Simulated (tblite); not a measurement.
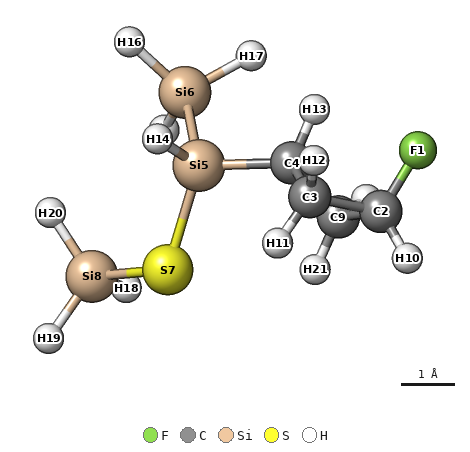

Figure 1. The starting structure (ball-and-stick view, seen at a tilt; atoms are numbered from 1 in the order of the input). Bond lengths as drawn: C–C 1.51 to 1.54 Å, C–F 1.37 Å, C–H 1.08 to 1.12 Å, C–Si 1.84 Å, H–Si 1.46 to 1.49 Å, Si–Si 2.23 Å and S–Si 2.14 Å.

**Geometry relaxation of C4H13FSSi3 (part 1 of 4)**

- system: C4H13FSSi3
- method: GFN2-xTB geometry optimisation, gas phase (tblite 0.8.0)

It belongs to a series of runs on one base structure; here: S inserted into a Si-Si bond.

Output:
```
step      E/eV     max force
  0    -771.71558    1.746
  1    -771.90943    1.050
  2    -772.06934    0.859
  3    -772.16169    0.754
  4    -772.22265    0.475
  5    -772.26306    0.513
  6    -772.29659    0.341
  7    -772.32441    0.344
  8    -772.34958    0.288
  9    -772.37151    0.442
 10    -772.39037    0.424
 11    -772.40693    0.312
 12    -772.42024    0.285
 13    -772.42935    0.198
 14    -772.43490    0.153
 15    -772.43914    0.160
 16    -772.44367    0.151
 17    -772.44824    0.158
 18    -772.45220    0.174
 19    -772.45529    0.130
 20    -772.45794    0.139
 21    -772.46096    0.161
 22    -772.46492    0.162
 23    -772.46964    0.189
 24    -772.47400    0.158
 25    -772.47715    0.112
 26    -772.47973    0.129
 27    -772.48299    0.167
 28    -772.48777    0.191
 29    -772.49368    0.216
 30    -772.49916    0.151
 31    -772.50295    0.117
 32    -772.50571    0.161
 33    -772.50879    0.171
 34    -772.51221    0.118
 35    -772.51558    0.116
 36    -772.51888    0.162
 37    -772.52224    0.174
 38    -772.52386    0.230
 39    -772.52743    0.129
 40    -772.52942    0.083
 41    -772.53198    0.108
 42    -772.53369    0.128
 43    -772.53610    0.100
 44    -772.53817    0.105
 45    -772.54016    0.095
 46    -772.54216    0.122
 47    -772.54431    0.128
 48    -772.54609    0.092
 49    -772.54720    0.130
 50    -772.54877    0.099
 51    -772.55079    0.098
 52    -772.55405    0.131
 53    -772.55652    0.111
 54    -772.55808    0.084
 55    -772.55916    0.080
 56    -772.56012    0.089
 57    -772.56112    0.115
 58    -772.56262    0.108
 59    -772.56449    0.082
 60    -772.56598    0.073
 61    -772.56687    0.077
 62    -772.56813    0.085
 63    -772.56916    0.076
 64    -772.57042    0.071
 65    -772.57135    0.087
 66    -772.57265    0.092
 67    -772.57384    0.101
 68    -772.57521    0.099
 69    -772.57655    0.098
 70    -772.57731    0.144
 71    -772.57855    0.095
 72    -772.57976    0.069
 73    -772.58216    0.089
 74    -772.58380    0.108
 75    -772.58595    0.111
 76    -772.58735    0.060
 77    -772.58792    0.113
 78    -772.58880    0.072
 79    -772.58950    0.046
 80    -772.59111    0.068
 81    -772.59163    0.062
 82    -772.59265    0.053
 83    -772.59311    0.065
 84    -772.59377    0.083
 85    -772.59460    0.076
 86    -772.59540    0.110
 87    -772.59645    0.063
 88    -772.59724    0.052
 89    -772.59813    0.067
 90    -772.59872    0.057
 91    -772.59984    0.051
 92    -772.60041    0.038
 93    -772.60077    0.036
 94    -772.60107    0.036
 95    -772.60152    0.041
 96    -772.60213    0.051
 97    -772.60289    0.055
 98    -772.60358    0.056
 99    -772.60404    0.044
100    -772.60432    0.040
101    -772.60457    0.036
102    -772.60489    0.039
103    -772.60534    0.040
104    -772.60565    0.041
105    -772.60588    0.032
106    -772.60602    0.026
107    -772.60617    0.027
108    -772.60636    0.034
109    -772.60659    0.041
110    -772.60687    0.043
111    -772.60723    0.038
112    -772.60767    0.040
113    -772.60818    0.039
114    -772.60869    0.043
115    -772.60909    0.043
116    -772.60938    0.037
117    -772.60962    0.032
118    -772.60987    0.037
119    -772.61018    0.045
120    -772.61056    0.047
121    -772.61091    0.034
122    -772.61111    0.021
123    -772.61121    0.020
124    -772.61127    0.017
125    -772.61133    0.018
126    -772.61143    0.024
127    -772.61155    0.026
128    -772.61171    0.026
129    -772.61190    0.028
130    -772.61212    0.025
131    -772.61235    0.028
132    -772.61263    0.031
133    -772.61297    0.035
134    -772.61335    0.039
135    -772.61374    0.042
136    -772.61420    0.061
137    -772.61483    0.073
138    -772.61559    0.066
139    -772.61628    0.056
140    -772.61669    0.043
141    -772.61692    0.035
142    -772.61716    0.040
143    -772.61750    0.041
144    -772.61790    0.047
145    -772.61829    0.060
146    -772.61864    0.043
147    -772.61899    0.047
148    -772.61953    0.040
149    -772.61991    0.037
150    -772.62039    0.036
151    -772.62074    0.035
152    -772.62106    0.034
153    -772.62134    0.038
154    -772.62164    0.035
155    -772.62196    0.042
156    -772.62230    0.043
157    -772.62266    0.039
158    -772.62313    0.040
159    -772.62351    0.036
160    -772.62402    0.040
161    -772.62455    0.039
162    -772.62511    0.043
163    -772.62557    0.037
164    -772.62590    0.032
165    -772.62614    0.031
166    -772.62632    0.026
167    -772.62649    0.035
168    -772.62664    0.033
169    -772.62676    0.025
170    -772.62687    0.024
171    -772.62697    0.026
172    -772.62706    0.026
173    -772.62714    0.024
174    -772.62723    0.019
175    -772.62734    0.023
176    -772.62749    0.033
177    -772.62770    0.043
178    -772.62793    0.035
179    -772.62814    0.029
180    -772.62832    0.025
181    -772.62850    0.037
182    -772.62874    0.049
183    -772.62907    0.047
184    -772.62947    0.043
185    -772.62981    0.037
186    -772.63014    0.045
187    -772.63037    0.036
188    -772.63065    0.036
189    -772.63078    0.037
190    -772.63098    0.031
191    -772.63111    0.024
192    -772.63120    0.017
193    -772.63127    0.018
194    -772.63131    0.012
195    -772.63135    0.014
196    -772.63137    0.013
197    -772.63140    0.012
198    -772.63143    0.011
199    -772.63145    0.010
```

Trajectory as extended XYZ (Å, eV, eV/Å), 37 of the 200 frames kept, from step=0 to step=199:
```
22
Properties=species:S:1:pos:R:3:forces:R:3 step=0 energy=-771.71558
F    -3.7656   -0.1389   -0.1705   -0.5510   0.8070  -0.3250
C    -2.9220    0.9466   -0.1932    1.2920   0.8710   0.5440
C    -2.0553    0.8874    1.0831   -1.2520  -0.5220   0.8350
C    -1.2938   -0.1950    0.3409    0.6190  -0.3140   0.5420
Si    0.4939   -0.3511    0.7664    0.8360  -0.3240   0.6090
Si    1.2140   -2.2756   -0.1073    0.4580  -1.0930  -0.2150
S     1.5835    1.3477    0.0606    0.0000   0.6700   0.0070
Si    3.5648    0.8888   -0.5904    0.7420  -0.1460  -0.5320
C    -1.6267    0.5721   -0.9171   -0.8410  -0.5430  -1.4300
H    -3.3510    1.9153   -0.4263   -0.9250  -0.2560  -0.2120
H    -1.4160    1.7668    1.2375   -0.6070  -0.2390   0.1160
H    -2.6172    0.5430    1.9761    0.4880   0.5530  -0.2280
H    -1.8446   -1.1645    0.4039    0.4850   0.7130  -0.1800
H     0.6255   -0.4557    2.2141    0.0130   0.3490   0.3050
H     2.2211   -2.0328   -1.1455   -0.0220  -0.2380  -0.0170
H     1.8172   -3.0741    0.9943   -0.1350   0.0930  -0.4550
H     0.0493   -2.9815   -0.6631    0.2610  -0.0970  -0.0050
H     3.5850    0.6406   -2.0515   -0.2150   0.0770   0.3600
H     4.4077    2.0755   -0.3516   -0.3820  -0.2460   0.1130
H     4.0989   -0.3187    0.0495   -0.2030   0.2030   0.1050
H    -1.0045    1.4720   -1.0965   -0.3000  -0.7660   0.0460
H    -1.7746   -0.0485   -1.8150    0.2380   0.4460   0.0170
22
Properties=species:S:1:pos:R:3:forces:R:3 step=6 energy=-772.29659
F    -3.8626    0.0045   -0.2200   -0.2720  -0.2000  -0.0280
C    -2.9072    0.9923   -0.1837    0.1340   0.0250   0.0710
C    -2.0858    0.8627    1.1080   -0.2510   0.1230   0.0570
C    -1.2279   -0.1714    0.3591   -0.1110  -0.0220   0.0990
Si    0.6035   -0.3825    0.8107   -0.1960   0.1370   0.1050
Si    1.2566   -2.3530   -0.1407    0.0920  -0.0190   0.0930
S     1.6240    1.4015    0.0655   -0.1030  -0.0800   0.1490
Si    3.5878    0.8833   -0.6145    0.1130   0.0000  -0.1030
C    -1.6539    0.5318   -0.9380   -0.1440   0.1620  -0.2490
H    -3.4568    1.9024   -0.4474    0.3130   0.1290   0.0370
H    -1.5058    1.7623    1.2851   -0.0570   0.1540   0.0580
H    -2.6154    0.5801    2.0236    0.0870  -0.0900  -0.2770
H    -1.7647   -1.1224    0.3932    0.2070  -0.1280   0.1120
H     0.6424   -0.3799    2.2877    0.1140   0.2050  -0.1470
H     2.2471   -2.0931   -1.1822    0.0570  -0.2300  -0.0970
H     1.8347   -3.1268    0.9606    0.0520  -0.1800  -0.1920
H     0.0777   -3.0298   -0.6822    0.1420  -0.1040  -0.0410
H     3.5448    0.6397   -2.0565   -0.0740  -0.0050   0.0960
H     4.3745    2.0718   -0.3225   -0.0240  -0.0190   0.0300
H     4.0706   -0.3048    0.0837   -0.0830   0.0580   0.0430
H    -1.0124    1.3859   -1.1256    0.0810   0.1210  -0.1220
H    -1.7817   -0.0351   -1.8655   -0.0760  -0.0390   0.3040
22
Properties=species:S:1:pos:R:3:forces:R:3 step=11 energy=-772.40693
F    -3.9303    0.0519   -0.2465    0.2120   0.1350   0.0040
C    -2.9249    1.0053   -0.1848    0.0050   0.0510  -0.0830
C    -2.1182    0.8800    1.1055    0.1220  -0.1070   0.0410
C    -1.2289   -0.1407    0.3702    0.1010  -0.0130  -0.0490
Si    0.5991   -0.3726    0.8270    0.1320  -0.0380  -0.1540
Si    1.2907   -2.3665   -0.1389   -0.0260   0.1020  -0.0130
S     1.6317    1.4012    0.1046    0.1030   0.0430  -0.0620
Si    3.5938    0.8874   -0.6218   -0.2510   0.0510   0.1780
C    -1.6744    0.5470   -0.9410    0.1110  -0.1590   0.1130
H    -3.4077    1.9455   -0.4444    0.0100   0.2010  -0.0200
H    -1.5726    1.7991    1.3163   -0.0560  -0.0160  -0.0500
H    -2.6267    0.5523    2.0006   -0.2250  -0.1190   0.1210
H    -1.6821   -1.1359    0.4245   -0.1800   0.1260   0.0180
H     0.6879   -0.2806    2.2906    0.0420   0.0340  -0.0220
H     2.2702   -2.1942   -1.2189   -0.0120  -0.0440   0.0510
H     1.8692   -3.2175    0.8965    0.0830  -0.0820  -0.0020
H     0.1411   -3.0805   -0.7009    0.0300  -0.0010  -0.0020
H     3.5040    0.6337   -2.0510   -0.0160  -0.0180  -0.0350
H     4.3620    2.0739   -0.3015    0.0680   0.0540  -0.0240
H     4.0365   -0.2875    0.1136    0.0200  -0.0510   0.0180
H    -1.0101    1.3814   -1.1759   -0.1950  -0.0230   0.0080
H    -1.8206   -0.0632   -1.8253   -0.0760  -0.1240  -0.0360
22
Properties=species:S:1:pos:R:3:forces:R:3 step=17 energy=-772.44824
F    -3.9328    0.0979   -0.2620    0.0100   0.1250   0.0060
C    -2.9104    1.0259   -0.1869   -0.0510  -0.0060   0.0070
C    -2.1229    0.8724    1.1181   -0.0050   0.0180  -0.0710
C    -1.2190   -0.1393    0.3786   -0.0880   0.0520  -0.0210
Si    0.6241   -0.3644    0.8079   -0.1240  -0.0780  -0.0580
Si    1.3086   -2.3740   -0.1354    0.0290  -0.0780  -0.0600
S     1.6280    1.4319    0.1083   -0.0270   0.0740  -0.0420
Si    3.5726    0.8971   -0.5995    0.0660   0.0050   0.0030
C    -1.6735    0.5276   -0.9390   -0.0500   0.0230   0.0620
H    -3.3588    1.9934   -0.4421    0.0750  -0.0770   0.0120
H    -1.6033    1.8045    1.3382   -0.0010  -0.1100   0.1050
H    -2.6743    0.5175    1.9875    0.0410   0.0340  -0.0610
H    -1.7051   -1.1173    0.4428    0.0370  -0.0030   0.0060
H     0.7218   -0.2382    2.2675    0.0460  -0.0240   0.0140
H     2.2854   -2.2392   -1.2241   -0.0070   0.0290   0.0460
H     1.9047   -3.2649    0.8657    0.0000   0.0580  -0.0110
H     0.1657   -3.0977   -0.7079    0.0250   0.0590   0.0480
H     3.4823    0.6296   -2.0310   -0.0160  -0.0040   0.0400
H     4.3695    2.0773   -0.3060    0.0000  -0.0220  -0.0170
H     4.0236   -0.2869    0.1264   -0.0310   0.0380   0.0030
H    -1.0426    1.3747   -1.2054    0.0510  -0.1150  -0.0460
H    -1.8539   -0.1086   -1.8030    0.0190   0.0030   0.0360
22
Properties=species:S:1:pos:R:3:forces:R:3 step=22 energy=-772.46492
F    -3.9592    0.1594   -0.2698   -0.0480   0.0090   0.0170
C    -2.9053    1.0437   -0.1888    0.0570   0.0820   0.0140
C    -2.1303    0.8700    1.1188   -0.0340  -0.0150   0.0770
C    -1.2298   -0.1384    0.3806    0.0300  -0.0830   0.0460
Si    0.6160   -0.3688    0.7823    0.1120   0.0770   0.0580
Si    1.3268   -2.3880   -0.1440   -0.0170   0.0980   0.0550
S     1.6137    1.4596    0.0926   -0.0920  -0.1320   0.0140
Si    3.5638    0.9094   -0.5821    0.0250  -0.0020  -0.0540
C    -1.6829    0.5139   -0.9369    0.0010  -0.0320  -0.0900
H    -3.3124    2.0216   -0.4434   -0.0160   0.1300  -0.0410
H    -1.6092    1.7814    1.3962    0.0430   0.0390  -0.0310
H    -2.6990    0.5025    1.9677   -0.0390  -0.0590   0.0390
H    -1.7151   -1.1138    0.4545    0.0230  -0.0920   0.0010
H     0.7586   -0.2297    2.2436   -0.0070  -0.0560  -0.0800
H     2.3058   -2.2495   -1.2225    0.0330   0.0300  -0.0420
H     1.9317   -3.2746    0.8540   -0.0170   0.0530   0.0160
H     0.1725   -3.0952   -0.7005   -0.0210  -0.0210  -0.0060
H     3.4635    0.6238   -2.0084    0.0060  -0.0060  -0.0010
H     4.3820    2.0795   -0.3142   -0.0080  -0.0010   0.0110
H     4.0059   -0.2780    0.1417   -0.0280   0.0330   0.0410
H    -1.0347    1.3315   -1.2416    0.0580   0.0070   0.0130
H    -1.8732   -0.1407   -1.7815   -0.0610  -0.0590  -0.0550
22
Properties=species:S:1:pos:R:3:forces:R:3 step=28 energy=-772.48777
F    -3.9908    0.2697   -0.2700   -0.0230   0.0170  -0.0260
C    -2.8822    1.0890   -0.1884   -0.0080  -0.0570  -0.0490
C    -2.1364    0.8572    1.1298    0.0570  -0.0570  -0.0570
C    -1.2449   -0.1659    0.3886    0.0360   0.0050  -0.0670
Si    0.6185   -0.3627    0.7607   -0.1230  -0.0780   0.0120
Si    1.3418   -2.3700   -0.1530    0.0010   0.0250  -0.0350
S     1.5736    1.4553    0.0569    0.1530   0.0730  -0.0870
Si    3.5568    0.9213   -0.5791   -0.1790   0.0130   0.0570
C    -1.6934    0.4822   -0.9421    0.0170  -0.0410   0.0710
H    -3.2404    2.0884   -0.4539    0.1190   0.0150   0.0490
H    -1.5966    1.7473    1.4482   -0.0070  -0.0670  -0.0190
H    -2.7401    0.4668    1.9478    0.0240   0.0580  -0.0260
H    -1.7109   -1.1539    0.4702    0.0230   0.0760   0.0160
H     0.8001   -0.2582    2.2110   -0.0200  -0.0020   0.0870
H     2.3313   -2.2355   -1.2269   -0.0330   0.0080  -0.0120
H     1.9501   -3.2395    0.8548    0.0060   0.0210   0.0360
H     0.1824   -3.0887   -0.6866    0.0250  -0.0210  -0.0330
H     3.4493    0.6119   -1.9948    0.0400  -0.0220  -0.0860
H     4.3855    2.0830   -0.3178   -0.0270   0.0520   0.0160
H     3.9706   -0.2470    0.1854    0.0140  -0.0240   0.0430
H    -1.0033    1.2593   -1.2747   -0.0740  -0.0900   0.0210
H    -1.9313   -0.1904   -1.7677   -0.0210   0.0960   0.0900
22
Properties=species:S:1:pos:R:3:forces:R:3 step=33 energy=-772.50879
F    -4.0381    0.4447   -0.2915    0.0330   0.0480  -0.0390
C    -2.8463    1.1352   -0.1902    0.0050   0.0090   0.0380
C    -2.1384    0.8272    1.1315   -0.0160   0.0380   0.0320
C    -1.2550   -0.2013    0.3939   -0.0330   0.0220   0.0300
Si    0.6128   -0.3596    0.7459    0.0500   0.0360  -0.0180
Si    1.3675   -2.3522   -0.1729   -0.0140  -0.0330   0.0040
S     1.5386    1.4783   -0.0026   -0.1390  -0.0640   0.0760
Si    3.5219    0.9327   -0.5718    0.0870  -0.0180  -0.0290
C    -1.7132    0.4299   -0.9356   -0.0140   0.0110  -0.0320
H    -3.0776    2.1750   -0.4430    0.0410  -0.0460   0.0320
H    -1.5899    1.6864    1.5061    0.0380   0.0000   0.0230
H    -2.7919    0.4306    1.9035    0.0240   0.0070   0.0880
H    -1.7028   -1.1910    0.5018   -0.0110  -0.0330   0.0010
H     0.8468   -0.2794    2.1953   -0.0680   0.0570  -0.0040
H     2.3558   -2.2275   -1.2479   -0.0340   0.0150  -0.0110
H     1.9818   -3.1937    0.8574    0.0090   0.0210   0.0020
H     0.2174   -3.0990   -0.6891    0.0340  -0.0180  -0.0420
H     3.4456    0.5891   -1.9891    0.0710  -0.0140   0.0670
H     4.3603    2.0950   -0.3178   -0.0850  -0.0010  -0.0220
H     3.9198   -0.2022    0.2579   -0.0100   0.0170  -0.0510
H    -0.9919    1.1450   -1.3205    0.0210   0.0320  -0.0620
H    -2.0336   -0.2437   -1.7228    0.0120  -0.0870  -0.0830
```

Cost: the GFN2-xTB geometry optimisation behind this (22 atoms in its input) took 11 s of wall time on one thread of Intel Xeon at 2.5 GHz, with a peak memory of 0.18 GiB. The host was shared with other jobs.
